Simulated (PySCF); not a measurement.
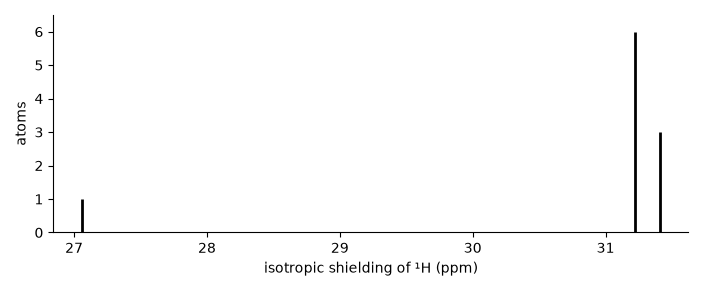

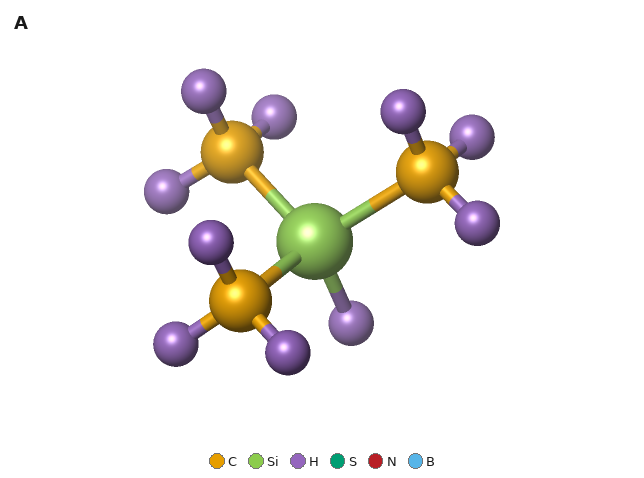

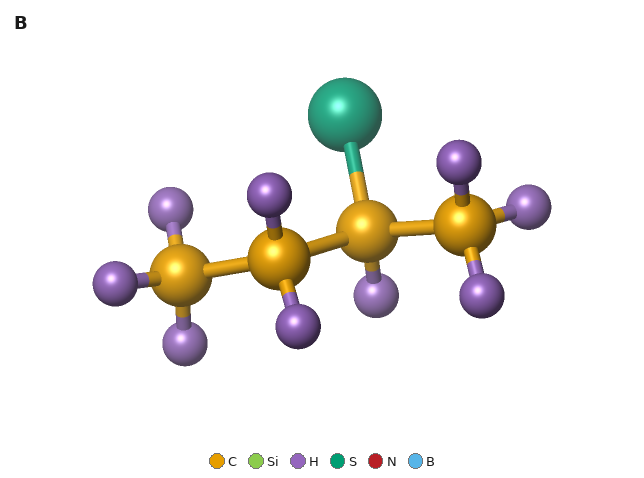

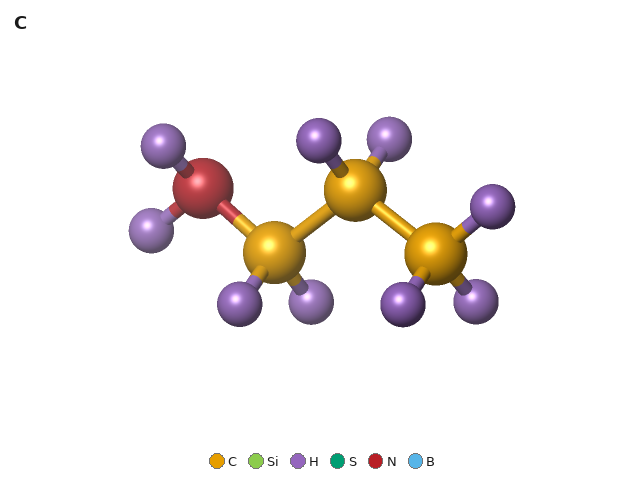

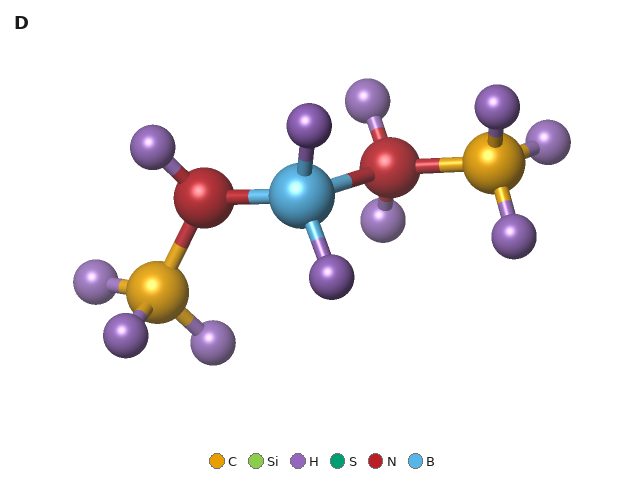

The sticks are computed shieldings of one of the molecules, for one fixed geometry (PBE0-D3(BJ)/def2-SVP) with near-equal lines merged to their mean. Low shielding means a high chemical shift. Method: GIAO ωB97X-D/pcSseg-2 NMR shielding, non-relativistic, gas phase (PySCF 2.14.0).

Which molecule gives this pattern?

A, `C[SiH](C)C`. Its 10 H atoms give lines at 27.06, 31.22 (6 atoms), 31.41 (3 atoms) ppm.

Timing: 4 timed runs behind this (wB97X-D/pcSseg-2 NMR shielding; inputs of 13 to 16 atoms) took 28 to 70 s of wall time each, on one thread of Arm Neoverse V1 or Arm Neoverse V2. The hosts were shared with other jobs, which can slow a run.
